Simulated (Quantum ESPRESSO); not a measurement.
# Short-range order in amorphous Si₇Ge₃

Amorphous Si₇Ge₃ at 3.16 g/cm³. 120 atoms were held at 3500 K as a melt, then quenched to 700 K at 30 K/ps, with Tersoff's potential (1989), and the energy was minimised. The density was set from the start. g(r) compares the number of pairs at each distance with that of a uniform spread of atoms; distances are smeared by 0.07 Å.

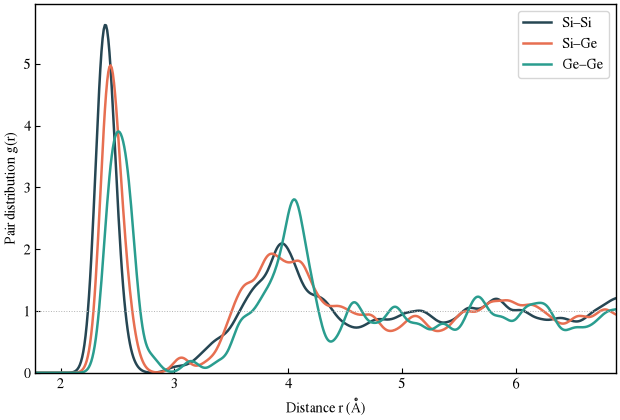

Si–Si bonds average 2.41 Å, Si–Ge bonds 2.46 Å and Ge–Ge bonds 2.54 Å. A Si atom has 2.9 Si and 1.2 Ge neighbours on average. A Ge atom has 2.9 Si and 1.2 Ge neighbours on average. The curves end at 6.9 Å, half the width of the periodic box.

Values given without a source come from calculations.

The run (Quantum ESPRESSO's pw.x, SCF, PBE, Si7Ge3, 120 atoms, k-mesh 1×1×1) took 12 min on 4 MPI ranks of Arm Neoverse V2, shared host.

[This study's Quantum ESPRESSO runs used version 7.5.]
